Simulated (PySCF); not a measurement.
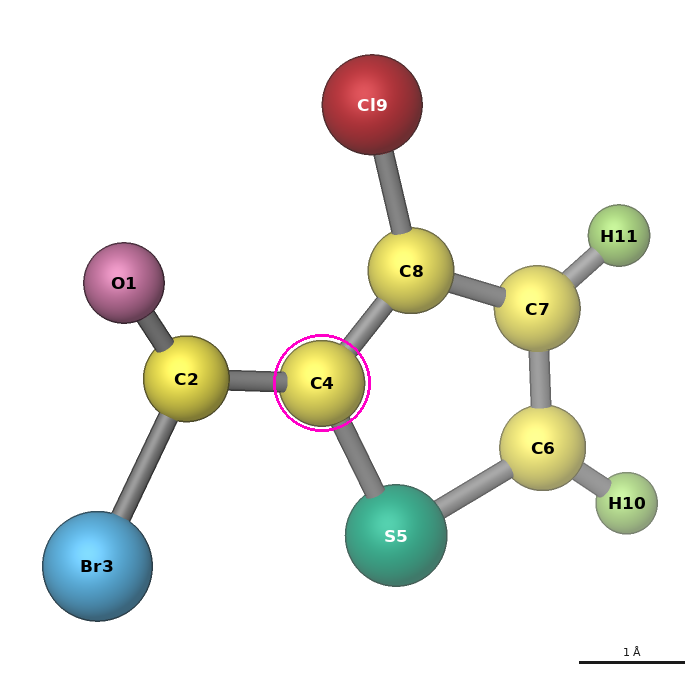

Orthographic view. Distant atoms are faded towards the background colour. The computed structure is the end point of a GFN2-xTB optimisation. No frequency run is at hand to confirm it as a minimum.

### Name the neighbours of the circled atom.

The circled atom is C4; it is bonded to C2, S5, C8.

### Which atom is farthest from the viewer?

H10, 1.3 Å behind the mean position.

### Which two atoms are farthest apart in space?

Br3 and H11, 6.15 Å.

### What is the shortest path along bonds from the circled atom to H11?

C4–C8–C7–H11, 3 bonds; through space the two are 3.34 Å apart.

The calculation behind this (11 atoms in its input) took 1.9 min of wall time on one thread (processor not recorded).
